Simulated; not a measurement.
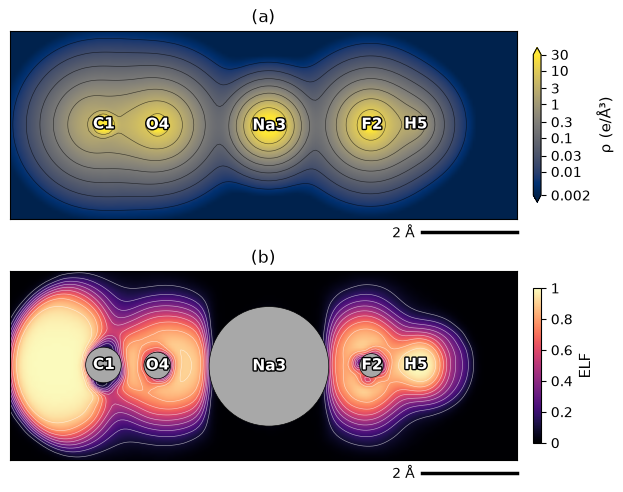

CHFNaO (charge +1). (a) total electron density; (b) electron localisation function on a plane that holds the molecular axis. Grey discs cover the atomic cores in the ELF map.

Geometry: PBE0-D3(BJ)/pcseg-1.

All numbers below come from isolated molecule in a Gaussian basis; Kohn-Sham density functional theory, functional PBE0.

```yaml
atoms:
  - { symbol: C, position_ang: [2.3458, -2.0674, -0.3245] }
  - { symbol: F, position_ang: [-1.9104, 1.4042, 1.0964] }
  - { symbol: Na, position_ang: [-0.2905, 0.0755, 0.5318] }
  - { symbol: O, position_ang: [1.4885, -1.3709, -0.0468] }
  - { symbol: H, position_ang: [-2.6085, 1.9773, 1.3414] }
```

Question: Read the bonding off the picture.

Answer:
- Atoms in the plane: C, F, Na, O and H.
- C–O (1.14 Å): ρ at the midpoint is about 4.1 e/Å³; the ELF peaks at about 0.85 between the atoms; a short, multiple covalent bond.
- Na–F (2.17 Å): ρ at the midpoint is about 0.16 e/Å³; the ELF is about 0.05 at the midpoint (a closed-shell, largely ionic contact).
- Na–O (2.36 Å): ρ at the midpoint is about 0.13 e/Å³; the ELF peaks at about 0.90 in the valence shell of O, 0.6 Å from its nucleus, and is about 0.05 at the midpoint (a closed-shell, largely ionic contact).
- F–H (0.94 Å): the density is about 4.6 e/Å³ at the midpoint; the ELF climbs to about 1 towards the hydrogen, as it does in any bond to H (an ordinary covalent bond to hydrogen).
- The ELF also peaks beside C1, away from the bonds: lone-pair regions.

Timing: the run behind this (5 atoms in its input) took 9 s of wall time on one thread of Intel Xeon at 2.5 GHz (Skylake/Cascade Lake). Command: `dft run input.yaml --threads 1 --pin off --max-ram 2610MiB --events-out events.jsonl --progress --plain --runs-dir runs`. The host was shared, so the time is rough. The program was a development build.
